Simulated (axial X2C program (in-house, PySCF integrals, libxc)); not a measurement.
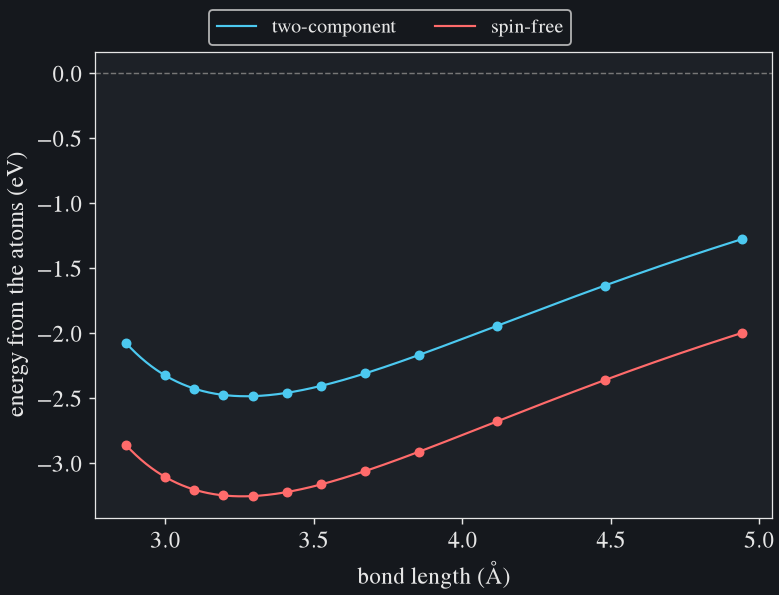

Energy from the atoms of AtRb without and with spin-orbit coupling, each for the lowest determinant of its search; each curve counts from its own atoms. Two-component run: Diatomic molecule, all-electron two-component X2C with atomic mean field, collinear spin, one determinant with the occupation by ω held, energies from the lowest atomic determinants, closed shells restricted. Computed with an in-house axial X2C program; basis dyall-cv3z; with the Gaunt term; method MP2; correlated electrons 26; virtual cutoff 25 Eh; Ω = 0. The other run uses one-electron spin-free X2C with complex orbitals, without the two-electron relativistic terms, so the difference isn't spin-orbit coupling alone; closed shells. Splines pass through the computed points, which are marked.

How far apart are the curves?

Answer. By 0.72 to 0.78 eV over the whole range, with spin-free below.

Where is the minimum of each curve?

Answer. two-component: near 3.27 Å, −2.49 eV; spin-free: near 3.26 Å, −3.26 eV (from the spline).

Give the values at the computed points.

Answer. In eV:
| bond length (Å) | two-component | spin-free |
| --- | --- | --- |
| 2.87 | −2.07 | −2.86 |
| 3.00 | −2.32 | −3.11 |
| 3.10 | −2.43 | −3.20 |
| 3.20 | −2.48 | −3.25 |
| 3.29 | −2.49 | −3.25 |
| 3.41 | −2.46 | −3.22 |
| 3.52 | −2.41 | −3.16 |
| 3.67 | −2.31 | −3.06 |
| 3.85 | −2.17 | −2.91 |
| 4.12 | −1.94 | −2.68 |
| 4.48 | −1.64 | −2.36 |
| 4.94 | −1.28 | −2.00 |

Cost: of two timed runs behind this (inputs of 2 atoms), the shorter took 15 s of wall time and the longer 20 s, on 2 threads of Arm Neoverse V2. The hosts were shared, so the times are rough.
